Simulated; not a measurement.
# Simulated STM of 1T-HgF2, 2 layers, AA, part 2 of 3

Aim: Tersoff-Hamann images and vacuum spectra of 1T-HgF2, 2 layers, AA.

Plane-wave DFT, LDA, built-in PAW (the session's first sound run).

So far. Step 2 (Relaxation): The lattice constant a goes from 2.568 to 3.599 Å.

### 3. Images and spectra

This step: plane-wave DFT, LDA, built-in PAW; Tersoff-Hamann images.

In the Tersoff-Hamann model the current follows the density of the states between the Fermi level and the bias, at the tip's place. That density is a faint tail, so the mesh is dense, empty bands are added and converged tightly, and narrow windows give the spectrum.

The cell differs from the one that the last finished run ended in (c 45.185 → 22.538 Å).

File input.yaml:

```yaml
crystal:
  lattice:
    - [3.5990337894, 0.0, 0.0]
    - [-1.7995168947, 3.1168546907, 0.0]
    - [0.0, 0.0, 22.5378002602]
  atoms:
    - { symbol: F, position: [0.6666666667, 0.3333333333, 0.3771441712] }
    - { symbol: Hg, position: [0.0, 0.0, 0.419591992] }
    - { symbol: F, position: [0.3333333333, 0.6666666667, 0.4612049286] }
    - { symbol: F, position: [0.6666666667, 0.3333333333, 0.5387950714] }
    - { symbol: Hg, position: [0.0, 0.0, 0.580408008] }
    - { symbol: F, position: [0.3333333333, 0.6666666667, 0.6228558288] }
kpoints:
  mp_grid: { grid: [30, 30, 1] }
hamiltonian:
  xc: lda
scf:
  occupations: { method: fermi_dirac, width: 0.05 }
  convergence: { dr2_threshold: 1.0e-09 }
  n_extra_bands: 13
efield:
  axis: 3
  dipole_correction: true
  ramp_position: 0.97
  ramp_width: 0.06
output:
  band_densities:
    - { e_range: [-0.8, 0] }
    - { e_range: [-2.0, 0] }
    - { e_range: [-3.0, 0] }
    - { e_range: [0, 0.8] }
    - { e_range: [0, 2.0] }
    - { e_range: [0, 3.0] }
    - { e_range: [-3.0, -2.8] }
    - { e_range: [-2.8, -2.6] }
    - { e_range: [-2.6, -2.4] }
    - { e_range: [-2.4, -2.2] }
    - { e_range: [-2.2, -2.0] }
    - { e_range: [-2.0, -1.8] }
    - { e_range: [-1.8, -1.6] }
    - { e_range: [-1.6, -1.4] }
    - { e_range: [-1.4, -1.2] }
    - { e_range: [-1.2, -1.0] }
    - { e_range: [-1.0, -0.8] }
    - { e_range: [-0.8, -0.6] }
    - { e_range: [-0.6, -0.4] }
    - { e_range: [-0.4, -0.2] }
    - { e_range: [-0.2, 0.0] }
    - { e_range: [0.0, 0.2] }
    - { e_range: [0.2, 0.4] }
    - { e_range: [0.4, 0.6] }
    - { e_range: [0.6, 0.8] }
    - { e_range: [0.8, 1.0] }
    - { e_range: [1.0, 1.2] }
    - { e_range: [1.2, 1.4] }
    - { e_range: [1.4, 1.6] }
    - { e_range: [1.6, 1.8] }
    - { e_range: [1.8, 2.0] }
    - { e_range: [2.0, 2.2] }
    - { e_range: [2.2, 2.4] }
    - { e_range: [2.4, 2.6] }
    - { e_range: [2.6, 2.8] }
    - { e_range: [2.8, 3.0] }
  band_residual_tolerance: 0.0001
  dos: { projected: true, e_range: [-5, 4] }
  write_potential: true
  write_density: true
  volumetric_format: npy
basis:
  ecutwfc: "600 eV"
```

Launch:

```console
$ dft run input.yaml --threads 2 --pin off --max-ram 3072MiB --backend cpu --events-out ev --progress --plain --runs-dir out
```

Numbers of over 12 decimals in the logs are rounded to 6 here.

Log:

```text
[...]
Crystal: 6 atoms, lattice volume = 252.822 Å³
Basis set: ecut = 600 eV, 8389 PW (Γ)
Bands: 47, of which v1, the nominal top of the filled ones, is band 34 counted from 1 (33 counted from 0)
Symmetry: 6 space group operations
k-points: 91 of 900 (time reversal used)
[...]
SCF iter   1: F=—  HF=-30216.533658 eV  |F-HF|=—  |Δ(HF+E_count)|=         —  Δρ=1.18e-2  dr2=2.71e-1  ethr=1.77e-3  p=0.000 e·Å  D=1.27e-14 V/Å  ΔV_dip=-0.00 eV  dr2_dipole=1.04e-9  V_vac-E_F(+/−)=7.18/7.18 eV  ⟨swp⟩=7.6  Hψ=21287  notcnv=0  defer=260
efield: sawtooth ramp at fractional position 0.9700 (set: `efield.ramp_position`, or a place that a band, a saddle search or an elastic batch's reference lends), width 0.0600; the density the first Hamiltonian is built on has a dipole p = 0.000 e·Å; the dipole correction subtracts the counter field D = 1.27e-14 V/Å, which shifts the + side's vacuum level by -0.00 eV against the − side's; the planar-averaged density in the ramp window peaks in size at 2.6e-6 e/Å³
[...]
SCF iter   2: F=—  HF=-30216.466230 eV  |F-HF|=—  |Δ(HF+E_count)|=   6.74e-2  Δρ=5.00e-3  dr2=2.73e-2  ethr=3.99e-4  p=0.000 e·Å  D=9.45e-6 V/Å  ΔV_dip=-0.00 eV  dr2_dipole=3.65e-10  V_vac-E_F(+/−)=7.39/7.39 eV  ⟨swp⟩=2.0  Hψ=8003  notcnv=0  defer=548
[...]
SCF iter  10: F=-30216.457824 eV  HF=-30216.457824 eV  |F-HF|=1.20e-10  |Δ(HF+E_count)|=  3.09e-10  Δρ=1.95e-7  dr2=9.47e-11  ethr=1.47e-12  p=-0.000 e·Å  D=-2.36e-7 V/Å  ΔV_dip=0.00 eV  dr2_dipole=2.03e-12  V_vac-E_F(+/−)=7.40/7.40 eV  ⟨swp⟩=3.0  Hψ=9733  notcnv=0
SCF 1 converged in 10 iterations: F = -30216.457824 eV  dr2 = 9.47e-11
[...]
SCF converged after 10 iterations
Free energy (F): -30216.457824 eV
[...]
Internal energy: -30216.457823 eV  (E = F + TS)
E sigma→0 (E₀):  -30216.457824 eV
Entropy (-TS):   -0.000001 eV (-0.000 meV/atom)
Fermi energy:    -2.326422 eV
Dipole field:    D = 0.000001 V/Å  (p = 0.000002 e·Å, saw-weighted, corrected)
Work function:   Φ+ = 7.4033 eV   Φ− = 7.4034 eV
Levels:          The Fermi level and band energies are counted from a zero that moves with the ramp; work functions are not
[...]
--- Band table (eV; the first three rows and the last of 91) ---
  k-point 0: bands = [... 30 lower, -3.1158, -3.1158, -2.9536, -2.9536, -1.8152, -0.5684, 2.9719, 4.3542, ... 9 higher]
  k-point 1: bands = [... 30 lower, -3.1330, -3.1222, -2.9777, -2.9586, -1.7774, -0.5469, 2.9934, 4.3715, ... 9 higher]
  k-point 2: bands = [... 30 lower, -3.1824, -3.1406, -3.0480, -2.9732, -1.6668, -0.4831, 3.0566, 4.4227, ... 9 higher]
  k-point 90: bands = [... 30 lower, -4.0317, -4.0317, -3.6670, -3.6670, 1.7266, 2.1446, 5.5910, 6.7465, ... 9 higher]
--- Band densities, each state counted as filled ---
  window                                       electrons  max residual (eV)  cut levels
  e_range: [-0.8, 0]                            0.408889             2.3e-6           0
  e_range: [-2, 0]                              8.000000             2.8e-6           0
  e_range: [-3, 0]                             13.102222             3.2e-6           0
  e_range: [0, 0.8]                             0.068889             3.0e-5           0
  e_range: [0, 2]                               0.497778             3.0e-5           0
  e_range: [0, 3]                               1.404444             3.0e-5           0
  e_range: [-3, -2.8]                           1.773333             3.2e-6           0
  e_range: [-2.8, -2.6]                         2.086667             2.5e-6           0
  e_range: [-2.6, -2.4]                         1.242222             2.1e-6           0
  e_range: [-2.4, -2.2]                         0.000000                  -           0
  e_range: [-2.2, -2]                           0.000000                  -           0
  e_range: [-2, -1.8]                           0.506667             2.5e-6           0
  e_range: [-1.8, -1.6]                         1.622222             2.7e-6           0
  e_range: [-1.6, -1.4]                         0.960000             2.3e-6           0
  e_range: [-1.4, -1.2]                         0.915556             2.3e-6           0
  e_range: [-1.2, -1]                           1.953333             2.3e-6           0
  e_range: [-1, -0.8]                           1.633333             2.8e-6           0
  e_range: [-0.8, -0.6]                         0.408889             2.3e-6           0
  e_range: [-0.6, -0.4]                         0.000000                  -           0
  e_range: [-0.4, -0.2]                         0.000000                  -           0
  e_range: [-0.2, 0]                            0.000000                  -           0
  e_range: [0, 0.2]                             0.000000                  -           0
  e_range: [0.2, 0.4]                           0.000000                  -           0
  e_range: [0.4, 0.6]                           0.015556             3.0e-5           0
  e_range: [0.6, 0.8]                           0.053333             2.9e-5           0
  e_range: [0.8, 1]                             0.053333             1.9e-5           0
  e_range: [1, 1.2]                             0.040000             3.0e-5           0
  e_range: [1.2, 1.4]                           0.053333             2.7e-5           0
  e_range: [1.4, 1.6]                           0.053333             2.8e-5           0
  e_range: [1.6, 1.8]                           0.082222             3.0e-5           0
  e_range: [1.8, 2]                             0.146667             2.5e-5           0
  e_range: [2, 2.2]                             0.160000             2.2e-5           0
  e_range: [2.2, 2.4]                           0.173333             2.2e-5           0
  e_range: [2.4, 2.6]                           0.200000             2.5e-5           0
  e_range: [2.6, 2.8]                           0.160000             2.7e-5           0
  e_range: [2.8, 3]                             0.213333             2.8e-5           0
```

The job ended after 3.8 min (2 threads of Arm Neoverse N1, shared host; peak memory 1.9 GiB).

In the SCF lines HF is the Harris–Foulkes energy and dr2 the Hartree energy of the density residual, in eV; the loop may stop once dr2 is under the threshold and the program's other checks hold. Hψ counts applications of the Hamiltonian.

This step gave:

```yaml
dipole_along_the_normal: 2.05e-6 e·Å
decay_constant_at_minus_0p8_v: 1.537 Å⁻¹
decay_constant_at_minus_2_v: 1.677 Å⁻¹
decay_constant_at_minus_3_v: 1.690 Å⁻¹
decay_constant_at_plus_0p8_v: 1.320 Å⁻¹
decay_constant_at_plus_2_v: 1.256 Å⁻¹
decay_constant_at_plus_3_v: 1.222 Å⁻¹
```

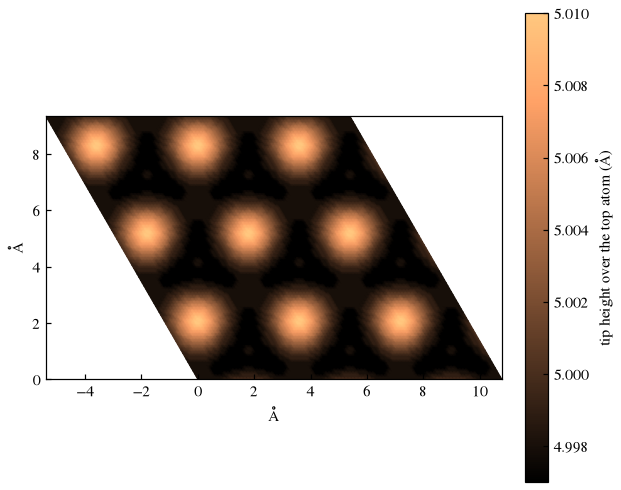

Tip height over the top atom over a1 and a2. Constant current at the density 8.294e-09 e/Å^3, sample bias +0.8 V. The cell is repeated, with its origin at the lower left corner.

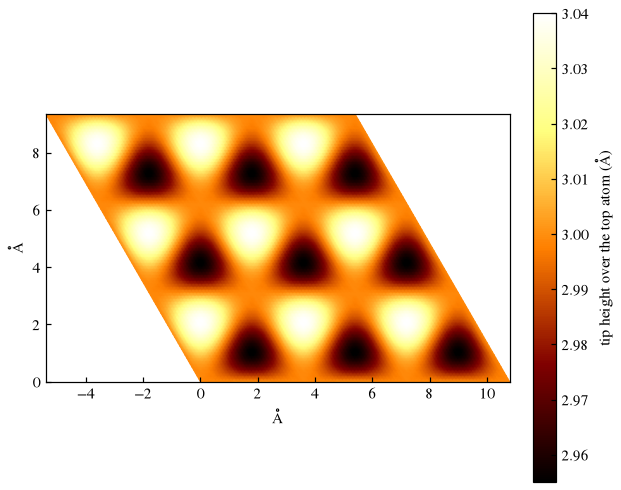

Tip height over the top atom over a1 and a2. Constant current at the density 1.271e-05 e/Å^3, sample bias +2 V. The cell is repeated, with its origin at the lower left corner.

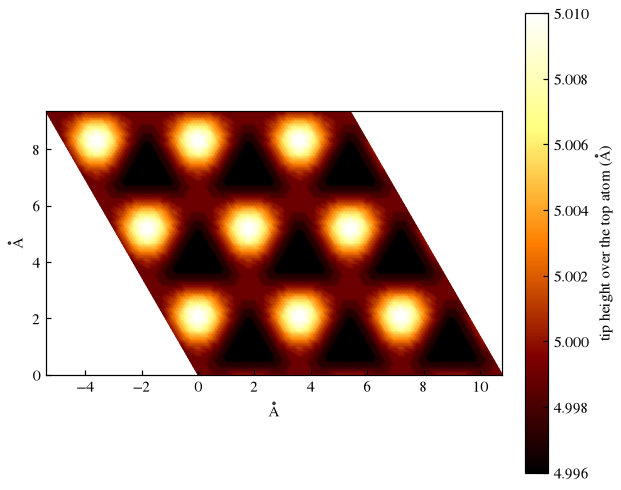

Tip height over the top atom over a1 and a2. Constant current at the density 8.397e-08 e/Å^3, sample bias +2 V. The cell is repeated, with its origin at the lower left corner.

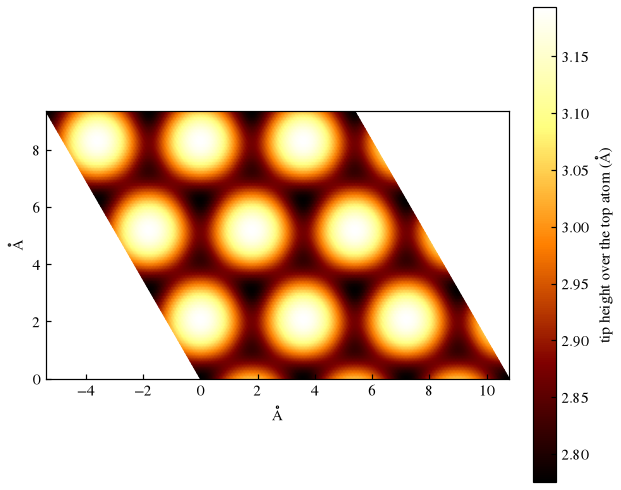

Tip height over the top atom over a1 and a2. Constant current at the density 1.327e-05 e/Å^3, sample bias -3 V. The cell is repeated, with its origin at the lower left corner.

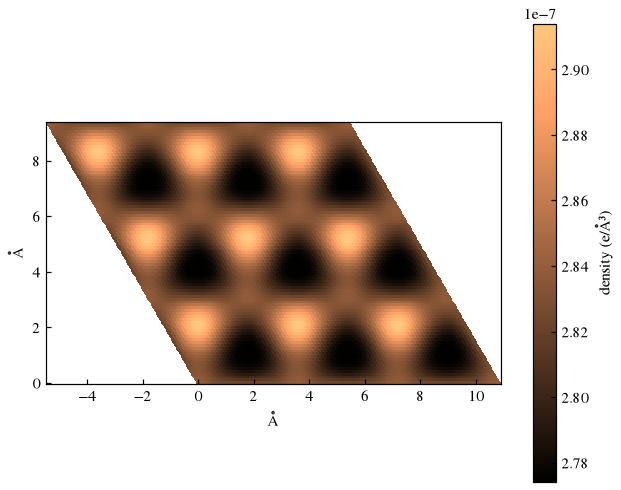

Density over a1 and a2. Constant height 5 Å over the top atom, sample bias +3 V. The cell is repeated, with its origin at the lower left corner.

Table of local density of states 4 A over the top atom by energy, zero at the Fermi level of the run, which the smearing sets inside the gap; values in e/(Å³ eV):

```
energy (eV)  mean over the cell  over F (atom 6)  over Hg (atom 5)
      -2.90              1.4e-7           2.6e-7            8.1e-8
      -2.50              4.2e-7           6.4e-7            3.1e-7
      -2.30                   0                0                 0
      -1.90              1.6e-7           2.4e-7            1.2e-7
      -1.50              2.7e-7           4.4e-7            2.1e-7
      -1.10              2.1e-7           2.5e-7            1.6e-7
      -0.90              9.3e-8           1.0e-7            7.4e-8
      -0.50                   0                0                 0
      -0.10                   0                0                 0
       0.10                   0                0                 0
       0.50              1.3e-7           1.4e-7            1.3e-7
       0.90              4.4e-7           4.7e-7            4.4e-7
       1.10              3.2e-7           3.4e-7            3.2e-7
       1.50              4.1e-7           4.4e-7            4.0e-7
       1.90              2.2e-6           2.2e-6            2.2e-6
       2.30              2.2e-6           2.3e-6            2.2e-6
       2.50              2.3e-6           2.4e-6            2.3e-6
       2.90              2.2e-6           2.4e-6            2.3e-6
```

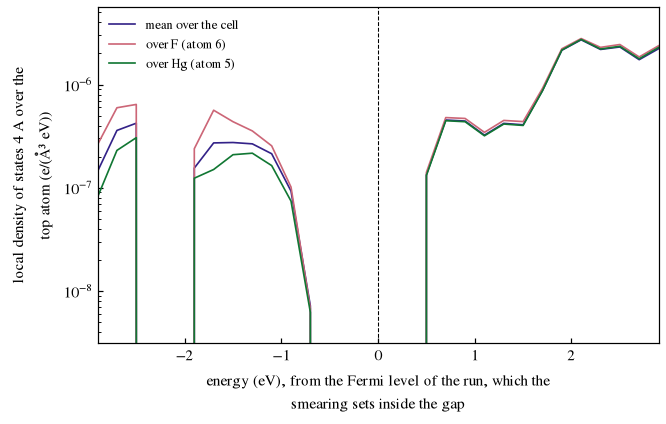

Local density of states 4 A over the top atom against energy.

States from -3 to 0 eV. Table of planar mean of the window's density by height over the top atom:

```
height over the top atom (Å)  planar mean of the window's density (e/Å³)
                        1.50                                     0.00245
                        1.75                                     0.00101
                        2.00                                      4.2e-4
                        2.25                                      1.8e-4
                        2.50                                      7.4e-5
                        2.75                                      3.1e-5
                        3.00                                      1.3e-5
                        3.25                                      5.6e-6
                        3.50                                      2.4e-6
                        3.75                                      1.0e-6
                        4.00                                      4.4e-7
                        4.25                                      1.9e-7
                        4.50                                      8.2e-8
                        4.75                                      3.6e-8
                        5.00                                      1.5e-8
                        5.25                                      6.7e-9
                        5.50                                      2.9e-9
                        5.75                                      1.3e-9
                        6.00                                     5.6e-10
                        6.25                                     2.5e-10
                        6.50                                     1.1e-10
                        6.75                                     4.8e-11
```

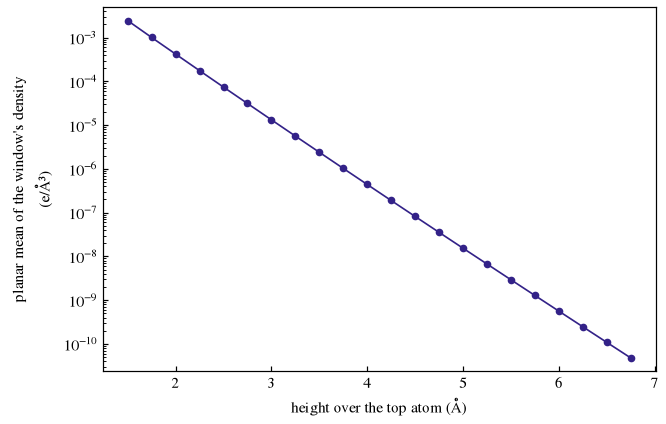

Planar mean of the window's density against height over the top atom.

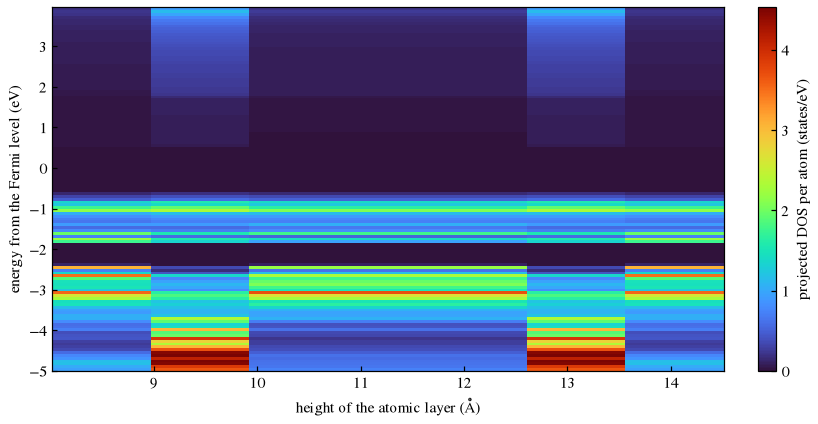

Projected DOS per atom over height of the atomic layer and energy from the Fermi level. Layers: F Hg F F Hg F from below.

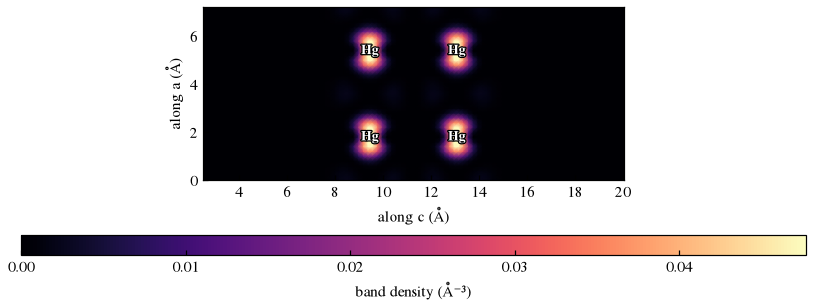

Band density in the ca plane at fractional y = 0.000, with atoms of Hg within 0.2 Å of it. The map starts off the cell's origin, so that atoms lie inside it. The far vacuum is left out of the map.

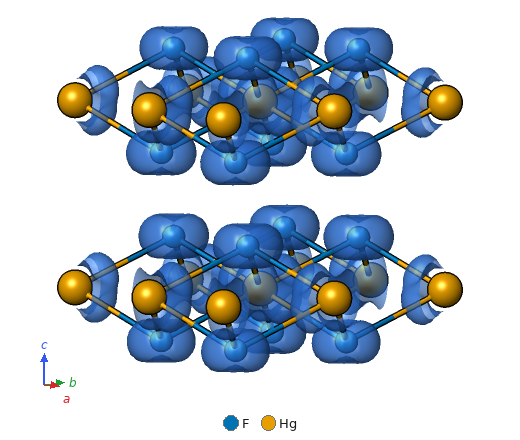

Surface of band density = 0.016 Å⁻³, which holds about 70 % of the integral of its size. 2×2×1 cells are drawn.

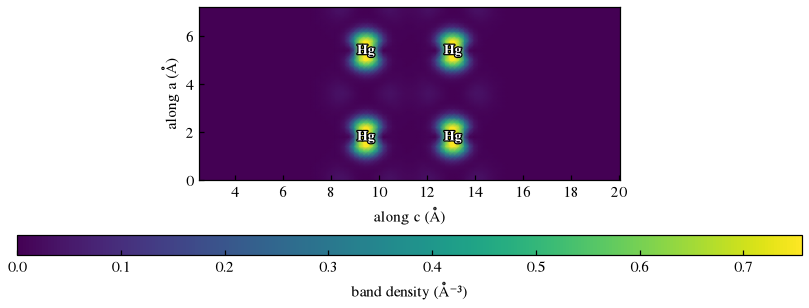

Band density in the ca plane at fractional y = 0.000, with atoms of Hg within 0.2 Å of it. The map starts off the cell's origin, so that atoms lie inside it. The far vacuum is left out of the map.

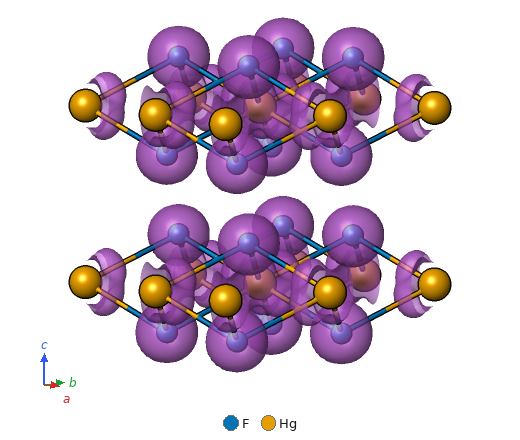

Surface of band density = 0.27 Å⁻³, which holds about 70 % of the integral of its size. 2×2×1 cells are drawn.

[end of part 2 of 3]

[Logs are printed without paths, hosts, clocks, repeated set-up lines and the standing remarks that a program may print on its own settings, such as how far it seeks lower states.]

[Hosts, paths, dates, database ids (printed as entryN), source tags and the programs' standing remarks are cut or masked in the printed files.]
